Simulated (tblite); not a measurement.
Geometry relaxation of C3H4O3Si

System: C3H4O3Si, SMILES O=C1OC=CO[SiH2]1.
Method: GFN2-xTB geometry optimisation, gas phase (tblite 0.8.0).

It belongs to a series of runs on one base structure; here: constitutional isomer.

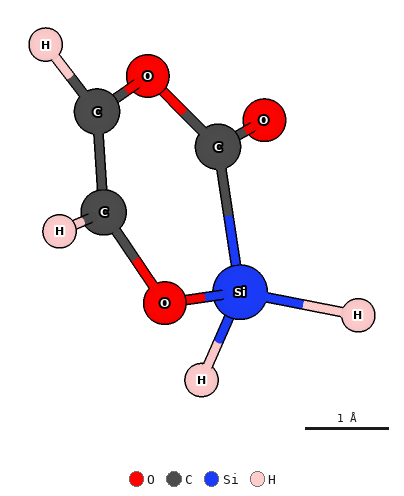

*The input geometry (ball-and-stick view, seen at a tilt).*

Bond lengths as drawn: C–C 1.35 Å, C–H 1.09 Å, C–O 1.21 to 1.39 Å, C–Si 1.89 Å, H–Si 1.49 to 1.50 Å and O–Si 1.67 Å.

### Input
```
{"job": {"kind": "relax", "xc": "GFN2-xTB", "basis": "xTB"}, "charge": 0, "multiplicity": 1}
O     -1.599200     2.132700    -0.051800
C     -0.760300     1.259700    -0.026400
O      0.598900     1.519900     0.094100
C      1.511500     0.471400     0.115800
C      1.258000    -0.856000     0.070600
O      0.038100    -1.488600    -0.049200
Si    -1.337100    -0.539400    -0.121300
H      2.519100     0.877400     0.215300
H      2.058600    -1.596300     0.098900
H     -2.230100    -0.927700     1.021200
H     -2.052000    -0.850600    -1.393200
```

The first line tells a small driver script what to run in tblite; the rest is the geometry in Å.

Hardware: 1 CPU thread, shared host.

Command:
```bash
OMP_NUM_THREADS=1 python <driver script> task.json out
```

### What the program printed
```
step      E/eV     max force
  0    -609.55272    1.640
  1    -609.65205    0.869
  2    -609.72626    1.071
  3    -609.74986    0.614
  4    -609.76284    0.399
  5    -609.76864    0.334
  6    -609.77267    0.261
  7    -609.77744    0.185
  8    -609.77909    0.120
  9    -609.78014    0.076
 10    -609.78074    0.090
 11    -609.78160    0.104
 12    -609.78234    0.101
 13    -609.78284    0.058
 14    -609.78308    0.040
 15    -609.78322    0.032
 16    -609.78330    0.027
 17    -609.78332    0.013
 18    -609.78334    0.010
 19    -609.78335    0.013
 20    -609.78336    0.009
```

### Trajectory as extended XYZ (Å, eV, eV/Å), 21 frames, from step=0 to step=20
```
11
Properties=species:S:1:pos:R:3:forces:R:3 step=0 energy=-609.55272
O    -1.5992    2.1327   -0.0518    1.0860   0.0900   0.0600
C    -0.7603    1.2597   -0.0264    0.2130   0.0890   0.0930
O     0.5989    1.5199    0.0941   -0.8040  -0.4990  -0.1400
C     1.5115    0.4714    0.1158   -0.6030  -0.6250   0.0610
C     1.2580   -0.8560    0.0706    0.0260   0.3500  -0.0960
O     0.0381   -1.4886   -0.0492    0.2620   1.4040   0.0940
Si   -1.3371   -0.5394   -0.1213   -0.6940  -1.4860  -0.0210
H     2.5191    0.8774    0.2153   -0.3910  -0.3180  -0.0640
H     2.0586   -1.5963    0.0989   -0.1150   0.4480   0.0220
H    -2.2301   -0.9277    1.0212    0.5720   0.3070  -0.4170
H    -2.0520   -0.8506   -1.3932    0.4470   0.2390   0.4080
11
Properties=species:S:1:pos:R:3:forces:R:3 step=1 energy=-609.65205
O    -1.5836    2.1340   -0.0509    0.5270   0.5990   0.0410
C    -0.7572    1.2610   -0.0251    0.1290  -0.7920   0.0450
O     0.5874    1.5128    0.0921   -0.3250  -0.4880  -0.0910
C     1.5029    0.4625    0.1167   -0.2370   0.2280   0.0870
C     1.2583   -0.8510    0.0692   -0.0350  -0.1030  -0.0870
O     0.0418   -1.4685   -0.0479    0.1310   0.8570   0.0610
Si   -1.3471   -0.5606   -0.1216   -0.3250  -0.6510   0.0050
H     2.5136    0.8729    0.2144   -0.4970  -0.3310  -0.0690
H     2.0569   -1.5899    0.0992   -0.0600   0.3700   0.0200
H    -2.2220   -0.9233    1.0152    0.3840   0.1770  -0.1950
H    -2.0456   -0.8472   -1.3874    0.3090   0.1340   0.1830
11
Properties=species:S:1:pos:R:3:forces:R:3 step=2 energy=-609.72626
O    -1.5580    2.1518   -0.0492    0.9120  -0.3280   0.0410
C    -0.7515    1.2395   -0.0229   -1.0700   0.0290  -0.0360
O     0.5703    1.4940    0.0882    0.1170  -0.3410  -0.0260
C     1.4902    0.4627    0.1197   -0.0220   0.0640   0.0400
C     1.2576   -0.8504    0.0658    0.1260   0.4640  -0.0060
O     0.0481   -1.4303   -0.0452   -0.2420  -0.1740  -0.0140
Si   -1.3631   -0.5937   -0.1216    0.2020   0.4360  -0.0160
H     2.4956    0.8604    0.2118   -0.2160  -0.1160  -0.0290
H     2.0541   -1.5750    0.1000    0.1630   0.0720   0.0180
H    -2.2055   -0.9153    1.0055   -0.0140  -0.0620   0.2990
H    -2.0325   -0.8410   -1.3782    0.0440  -0.0440  -0.2710
11
Properties=species:S:1:pos:R:3:forces:R:3 step=3 energy=-609.74986
O    -1.5405    2.1513   -0.0482    0.0480   0.5040   0.0110
C    -0.7647    1.2351   -0.0229   -0.1210  -0.6020  -0.0020
O     0.5684    1.4855    0.0870   -0.0260  -0.2250  -0.0230
C     1.4874    0.4639    0.1209   -0.0360   0.1290   0.0220
C     1.2591   -0.8442    0.0651    0.0650   0.0680  -0.0070
O     0.0461   -1.4249   -0.0449   -0.1410  -0.1950  -0.0120
Si   -1.3637   -0.5945   -0.1218    0.1490   0.3590  -0.0180
H     2.4890    0.8562    0.2109   -0.0350  -0.0150  -0.0090
H     2.0557   -1.5709    0.1004    0.1120   0.1010   0.0130
H    -2.2023   -0.9145    1.0076   -0.0390  -0.0720   0.3070
H    -2.0292   -0.8404   -1.3799    0.0230  -0.0500  -0.2820
11
Properties=species:S:1:pos:R:3:forces:R:3 step=4 energy=-609.76284
O    -1.5295    2.1591   -0.0475    0.0580   0.2390   0.0070
C    -0.7729    1.2241   -0.0228    0.0160  -0.0200   0.0130
O     0.5656    1.4771    0.0859   -0.1710  -0.1590  -0.0220
C     1.4843    0.4645    0.1218    0.0500   0.2570   0.0170
C     1.2612   -0.8388    0.0645   -0.0900  -0.3880  -0.0210
O     0.0431   -1.4238   -0.0448    0.0520  -0.1030  -0.0010
Si   -1.3624   -0.5910   -0.1223   -0.0750   0.0870  -0.0080
H     2.4852    0.8538    0.2103    0.0330   0.0380   0.0010
H     2.0583   -1.5667    0.1008    0.0640   0.1230   0.0090
H    -2.2007   -0.9149    1.0134    0.0140  -0.0430   0.2100
H    -2.0266   -0.8406   -1.3852    0.0490  -0.0310  -0.2030
11
Properties=species:S:1:pos:R:3:forces:R:3 step=5 energy=-609.76864
O    -1.5194    2.1663   -0.0469   -0.0580   0.2010   0.0000
C    -0.7788    1.2191   -0.0225    0.1200   0.1560   0.0140
O     0.5601    1.4687    0.0847   -0.1640  -0.0020  -0.0090
C     1.4829    0.4688    0.1228   -0.0230  -0.3330  -0.0180
C     1.2608   -0.8419    0.0637   -0.0430   0.0710   0.0070
O     0.0424   -1.4238   -0.0447    0.0030  -0.0790  -0.0080
Si   -1.3637   -0.5888   -0.1228   -0.1680  -0.0990   0.0000
H     2.4830    0.8527    0.2098    0.0990   0.0990   0.0100
H     2.0610   -1.5617    0.1013    0.1070   0.0320   0.0080
H    -2.1990   -0.9157    1.0203    0.0560  -0.0260   0.1260
H    -2.0238   -0.8411   -1.3916    0.0720  -0.0200  -0.1290
11
Properties=species:S:1:pos:R:3:forces:R:3 step=6 energy=-609.77267
O    -1.5153    2.1727   -0.0466   -0.0280   0.0730   0.0000
C    -0.7804    1.2187   -0.0222    0.0110   0.2610   0.0040
O     0.5555    1.4645    0.0840   -0.0230   0.0050   0.0040
C     1.4820    0.4663    0.1230    0.0010  -0.1710  -0.0160
C     1.2599   -0.8423    0.0634   -0.0370  -0.0540   0.0060
O     0.0420   -1.4251   -0.0448   -0.0290  -0.0360  -0.0100
Si   -1.3667   -0.5889   -0.1230   -0.1440  -0.1340   0.0000
H     2.4832    0.8536    0.2097    0.0270   0.0730   0.0050
H     2.0640   -1.5588    0.1016    0.0750   0.0210   0.0050
H    -2.1973   -0.9165    1.0255    0.0680  -0.0220   0.0870
H    -2.0214   -0.8416   -1.3966    0.0790  -0.0170  -0.0870
11
Properties=species:S:1:pos:R:3:forces:R:3 step=7 energy=-609.77744
O    -1.5108    2.1838   -0.0461   -0.0220   0.0030   0.0000
C    -0.7832    1.2232   -0.0217   -0.1040   0.1530  -0.0120
O     0.5500    1.4586    0.0832    0.1520   0.0390   0.0200
C     1.4814    0.4615    0.1230   -0.0030  -0.0210  -0.0130
C     1.2580   -0.8459    0.0631   -0.0120  -0.0790   0.0080
O     0.0402   -1.4284   -0.0452   -0.0690   0.0260  -0.0100
Si   -1.3733   -0.5908   -0.1233   -0.0430  -0.0760   0.0010
H     2.4835    0.8562    0.2097   -0.0880   0.0100  -0.0050
H     2.0697   -1.5544    0.1022    0.0270  -0.0220   0.0000
H    -2.1937   -0.9183    1.0352    0.0770  -0.0190   0.0310
H    -2.0163   -0.8429   -1.4060    0.0850  -0.0140  -0.0200
11
Properties=species:S:1:pos:R:3:forces:R:3 step=8 energy=-609.77909
O    -1.5097    2.1894   -0.0460   -0.0150  -0.0090   0.0010
C    -0.7855    1.2267   -0.0217   -0.0740   0.0670  -0.0130
O     0.5500    1.4569    0.0832    0.1100   0.0440   0.0170
C     1.4810    0.4588    0.1227   -0.0170   0.0190  -0.0110
C     1.2569   -0.8485    0.0631   -0.0010  -0.0550   0.0070
O     0.0383   -1.4295   -0.0455   -0.0590   0.0350  -0.0080
Si   -1.3767   -0.5925   -0.1234    0.0140  -0.0060   0.0020
H     2.4822    0.8576    0.2096   -0.1020  -0.0190  -0.0070
H     2.0726   -1.5529    0.1025   -0.0050  -0.0410  -0.0030
H    -2.1909   -0.9195    1.0400    0.0710  -0.0200   0.0130
H    -2.0127   -0.8438   -1.4105    0.0780  -0.0150   0.0020
11
Properties=species:S:1:pos:R:3:forces:R:3 step=9 energy=-609.78014
O    -1.5096    2.1935   -0.0458   -0.0120  -0.0020   0.0010
C    -0.7878    1.2298   -0.0219   -0.0060  -0.0020  -0.0080
O     0.5514    1.4566    0.0835    0.0130   0.0310   0.0070
C     1.4802    0.4568    0.1223   -0.0400   0.0210  -0.0090
C     1.2562   -0.8508    0.0633   -0.0050  -0.0150   0.0040
O     0.0360   -1.4297   -0.0459   -0.0190   0.0220  -0.0030
Si   -1.3787   -0.5936   -0.1234    0.0420   0.0580   0.0030
H     2.4796    0.8582    0.2094   -0.0700  -0.0300  -0.0050
H     2.0745   -1.5527    0.1026   -0.0320  -0.0500  -0.0040
H    -2.1877   -0.9207    1.0435    0.0610  -0.0190   0.0050
H    -2.0087   -0.8447   -1.4135    0.0670  -0.0160   0.0100
11
Properties=species:S:1:pos:R:3:forces:R:3 step=10 energy=-609.78074
O    -1.5099    2.1954   -0.0458   -0.0120   0.0070   0.0000
C    -0.7888    1.2316   -0.0222    0.0340  -0.0230  -0.0020
O     0.5523    1.4572    0.0838   -0.0500   0.0160  -0.0010
C     1.4790    0.4558    0.1219   -0.0440   0.0110  -0.0060
C     1.2557   -0.8522    0.0635   -0.0100   0.0100   0.0010
O     0.0346   -1.4293   -0.0461    0.0090   0.0040   0.0000
Si   -1.3790   -0.5932   -0.1234    0.0420   0.0790   0.0040
H     2.4771    0.8579    0.2092   -0.0330  -0.0270  -0.0030
H     2.0748   -1.5537    0.1025   -0.0480  -0.0440  -0.0050
H    -2.1849   -0.9216    1.0452    0.0530  -0.0170   0.0030
H    -2.0055   -0.8454   -1.4147    0.0570  -0.0140   0.0090
11
Properties=species:S:1:pos:R:3:forces:R:3 step=11 energy=-609.78160
O    -1.5105    2.1979   -0.0457   -0.0120   0.0170  -0.0010
C    -0.7898    1.2341   -0.0226    0.0620  -0.0310   0.0050
O     0.5526    1.4585    0.0842   -0.1030  -0.0070  -0.0090
C     1.4764    0.4547    0.1213   -0.0330  -0.0040   0.0010
C     1.2548   -0.8538    0.0637   -0.0180   0.0350  -0.0040
O     0.0328   -1.4286   -0.0465    0.0350  -0.0230   0.0030
Si   -1.3786   -0.5911   -0.1232    0.0280   0.0740   0.0050
H     2.4728    0.8570    0.2089    0.0220  -0.0170   0.0010
H     2.0740   -1.5561    0.1024   -0.0640  -0.0260  -0.0050
H    -2.1796   -0.9233    1.0476    0.0420  -0.0100  -0.0010
H    -1.9995   -0.8468   -1.4161    0.0420  -0.0100   0.0060
11
Properties=species:S:1:pos:R:3:forces:R:3 step=12 energy=-609.78234
O    -1.5112    2.2001   -0.0456   -0.0110   0.0200  -0.0020
C    -0.7901    1.2364   -0.0229    0.0480  -0.0180   0.0090
O     0.5516    1.4597    0.0845   -0.0980  -0.0200  -0.0120
C     1.4733    0.4540    0.1206   -0.0090  -0.0080   0.0070
C     1.2536   -0.8549    0.0638   -0.0240   0.0420  -0.0090
O     0.0316   -1.4283   -0.0468    0.0360  -0.0380   0.0050
Si   -1.3776   -0.5879   -0.1229    0.0110   0.0360   0.0040
H     2.4689    0.8558    0.2086    0.0570  -0.0050   0.0030
H     2.0719   -1.5589    0.1021   -0.0690  -0.0040  -0.0040
H    -2.1736   -0.9250    1.0498    0.0310  -0.0010  -0.0050
H    -1.9930   -0.8482   -1.4172    0.0270  -0.0040   0.0040
11
Properties=species:S:1:pos:R:3:forces:R:3 step=13 energy=-609.78284
O    -1.5116    2.2017   -0.0456   -0.0080   0.0130  -0.0030
C    -0.7900    1.2380   -0.0230    0.0040  -0.0010   0.0090
O     0.5495    1.4601    0.0845   -0.0420  -0.0170  -0.0090
C     1.4710    0.4537    0.1203    0.0150  -0.0010   0.0110
C     1.2523   -0.8552    0.0638   -0.0230   0.0300  -0.0100
O     0.0312   -1.4286   -0.0469    0.0150  -0.0320   0.0040
Si   -1.3765   -0.5850   -0.1227    0.0010  -0.0110   0.0010
H     2.4669    0.8547    0.2084    0.0580   0.0020   0.0030
H     2.0690   -1.5610    0.1018   -0.0570   0.0110  -0.0030
H    -2.1688   -0.9263    1.0512    0.0210   0.0040  -0.0040
H    -1.9877   -0.8493   -1.4178    0.0160   0.0010   0.0010
11
Properties=species:S:1:pos:R:3:forces:R:3 step=14 energy=-609.78308
O    -1.5119    2.2024   -0.0456   -0.0040   0.0040  -0.0030
C    -0.7901    1.2385   -0.0229   -0.0260   0.0070   0.0060
O     0.5480    1.4600    0.0843    0.0070  -0.0050  -0.0040
C     1.4704    0.4538    0.1204    0.0220   0.0080   0.0100
C     1.2514   -0.8548    0.0636   -0.0170   0.0140  -0.0080
O     0.0313   -1.4293   -0.0468   -0.0050  -0.0160   0.0030
Si   -1.3759   -0.5839   -0.1225   -0.0020  -0.0320  -0.0010
H     2.4670    0.8542    0.2083    0.0380   0.0010   0.0020
H     2.0667   -1.5617    0.1017   -0.0380   0.0110  -0.0020
H    -2.1663   -0.9268    1.0516    0.0140   0.0050   0.0000
H    -1.9852   -0.8498   -1.4180    0.0110   0.0030  -0.0020
11
Properties=species:S:1:pos:R:3:forces:R:3 step=15 energy=-609.78322
O    -1.5121    2.2030   -0.0457   -0.0010  -0.0040  -0.0020
C    -0.7905    1.2387   -0.0227   -0.0310   0.0060   0.0030
O     0.5473    1.4598    0.0841    0.0300   0.0070  -0.0010
C     1.4705    0.4541    0.1207    0.0170   0.0130   0.0060
C     1.2505   -0.8543    0.0633   -0.0080   0.0030  -0.0040
O     0.0313   -1.4301   -0.0468   -0.0140   0.0000   0.0010
Si   -1.3756   -0.5839   -0.1225   -0.0020  -0.0320  -0.0030
H     2.4680    0.8539    0.2084    0.0150  -0.0020   0.0000
H     2.0647   -1.5618    0.1015   -0.0180   0.0050  -0.0010
H    -2.1649   -0.9269    1.0519    0.0070   0.0030   0.0060
H    -1.9838   -0.8499   -1.4181    0.0060   0.0020  -0.0060
11
Properties=species:S:1:pos:R:3:forces:R:3 step=16 energy=-609.78330
O    -1.5123    2.2033   -0.0458    0.0000  -0.0090  -0.0010
C    -0.7912    1.2389   -0.0225   -0.0160   0.0010   0.0010
O     0.5472    1.4598    0.0839    0.0250   0.0110   0.0010
C     1.4709    0.4544    0.1210    0.0070   0.0110   0.0020
C     1.2499   -0.8538    0.0630   -0.0010  -0.0010  -0.0010
O     0.0311   -1.4305   -0.0467   -0.0110   0.0090   0.0010
Si   -1.3755   -0.5845   -0.1225   -0.0040  -0.0170  -0.0020
H     2.4689    0.8538    0.2084    0.0010  -0.0050   0.0000
H     2.0632   -1.5617    0.1014   -0.0040  -0.0010  -0.0010
H    -2.1639   -0.9269    1.0522    0.0020   0.0000   0.0100
H    -1.9828   -0.8500   -1.4184    0.0030   0.0010  -0.0100
11
Properties=species:S:1:pos:R:3:forces:R:3 step=17 energy=-609.78332
O    -1.5124    2.2035   -0.0458   -0.0010  -0.0080  -0.0010
C    -0.7916    1.2390   -0.0224    0.0010  -0.0040   0.0010
O     0.5475    1.4600    0.0839    0.0090   0.0090   0.0010
C     1.4711    0.4545    0.1211    0.0000   0.0060   0.0000
C     1.2496   -0.8536    0.0629    0.0010   0.0010   0.0010
O     0.0308   -1.4306   -0.0466   -0.0040   0.0090   0.0010
Si   -1.3756   -0.5850   -0.1226   -0.0050  -0.0030  -0.0010
H     2.4693    0.8536    0.2084   -0.0010  -0.0060   0.0000
H     2.0626   -1.5617    0.1014    0.0010  -0.0030  -0.0010
H    -2.1634   -0.9270    1.0526    0.0000  -0.0010   0.0100
H    -1.9823   -0.8500   -1.4187    0.0010   0.0000  -0.0100
11
Properties=species:S:1:pos:R:3:forces:R:3 step=18 energy=-609.78334
O    -1.5125    2.2034   -0.0459   -0.0010  -0.0070   0.0000
C    -0.7917    1.2390   -0.0224    0.0090  -0.0050   0.0000
O     0.5477    1.4603    0.0839   -0.0020   0.0040   0.0000
C     1.4711    0.4547    0.1211   -0.0020   0.0020   0.0000
C     1.2495   -0.8535    0.0629    0.0010   0.0030   0.0010
O     0.0306   -1.4304   -0.0466    0.0010   0.0060   0.0010
Si   -1.3758   -0.5853   -0.1226   -0.0060   0.0040   0.0000
H     2.4694    0.8534    0.2084    0.0000  -0.0050   0.0000
H     2.0624   -1.5618    0.1013    0.0010  -0.0020  -0.0010
H    -2.1632   -0.9270    1.0530   -0.0010  -0.0010   0.0080
H    -1.9820   -0.8500   -1.4191    0.0000   0.0000  -0.0090
11
Properties=species:S:1:pos:R:3:forces:R:3 step=19 energy=-609.78335
O    -1.5126    2.2032   -0.0459   -0.0020  -0.0050   0.0000
C    -0.7917    1.2389   -0.0224    0.0120  -0.0050   0.0000
O     0.5479    1.4606    0.0839   -0.0090  -0.0010   0.0000
C     1.4711    0.4548    0.1212   -0.0020  -0.0010  -0.0010
C     1.2494   -0.8534    0.0629    0.0000   0.0040   0.0010
O     0.0304   -1.4302   -0.0466    0.0030   0.0030   0.0010
Si   -1.3760   -0.5854   -0.1226   -0.0050   0.0070   0.0000
H     2.4695    0.8532    0.2084    0.0030  -0.0030   0.0000
H     2.0622   -1.5619    0.1013    0.0000   0.0000   0.0000
H    -2.1630   -0.9271    1.0534    0.0000   0.0000   0.0050
H    -1.9818   -0.8500   -1.4195    0.0000   0.0010  -0.0060
11
Properties=species:S:1:pos:R:3:forces:R:3 step=20 energy=-609.78336
O    -1.5127    2.2028   -0.0459   -0.0020  -0.0030   0.0000
C    -0.7915    1.2387   -0.0223    0.0080  -0.0030  -0.0010
O     0.5480    1.4608    0.0839   -0.0080  -0.0040   0.0000
C     1.4711    0.4550    0.1212    0.0000  -0.0030  -0.0010
C     1.2494   -0.8532    0.0629   -0.0010   0.0020   0.0010
O     0.0304   -1.4299   -0.0465    0.0020   0.0000   0.0000
Si   -1.3763   -0.5854   -0.1227   -0.0030   0.0060   0.0010
H     2.4696    0.8529    0.2084    0.0030   0.0000   0.0000
H     2.0620   -1.5620    0.1013    0.0000   0.0020   0.0000
H    -2.1628   -0.9271    1.0539    0.0010   0.0010   0.0010
H    -1.9816   -0.8500   -1.4200    0.0010   0.0010  -0.0020
```

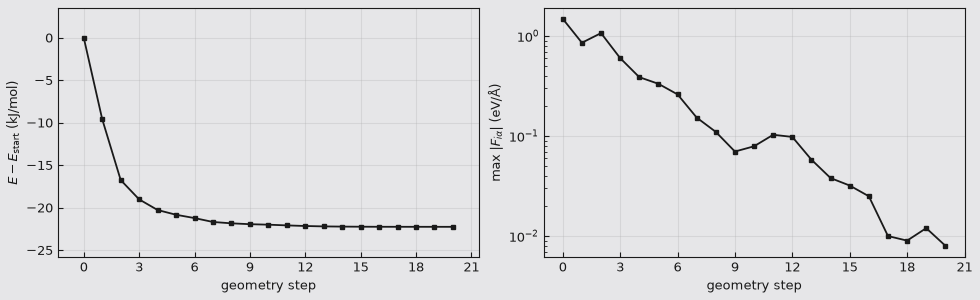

*Progress of the relaxation, step by step (steps are counted from 0).*

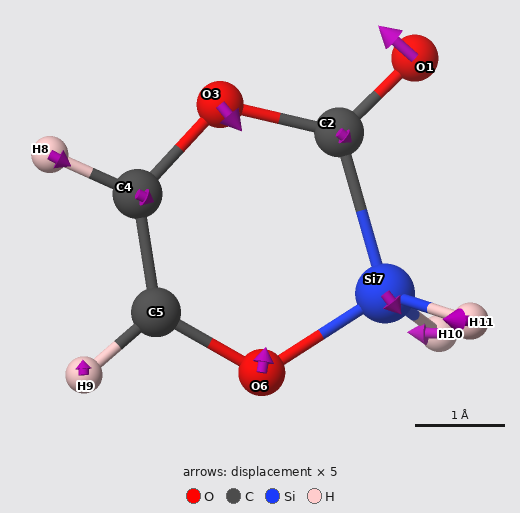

*The starting structure with the displacements as pink arrows, magnified 5 times (ball-and-stick view, seen at a tilt). The two geometries are laid on each other by the best rigid fit.*

The energy falls by 22.3 kJ/mol in 20 geometry steps. Largest force component: 1.5 eV/Å at the start, 0.008 eV/Å at the end. The largest move after the best rigid fit is that of O1, 0.11 Å. By element the largest moves are O 0.11 Å, H 0.08 Å, Si 0.06 Å, C 0.04 Å. Distances before and after: Si7–H10 1.501 → 1.456 Å, Si7–H11 1.492 → 1.456 Å, O6–Si7 1.673 → 1.642 Å, C2–O3 1.389 → 1.362 Å. Among the angles that change: H10–Si7–H11 108.0° → 116.9°, O1–C2–Si7 118.3° → 125.3°, C5–O6–Si7 118.1° → 123.8°. (Atoms are counted from 1 in the order of the input.)

### Summary

| quantity | value |
| --- | --- |
| outcome | converged |
| total energy | −609.7834 eV |
| peak memory | 0.18 GiB |

Run time: the GFN2-xTB geometry optimisation behind this (11 atoms in its input) needed 0.18 s on one thread of Arm Neoverse N1. The machine was shared with other jobs, which can slow a run.
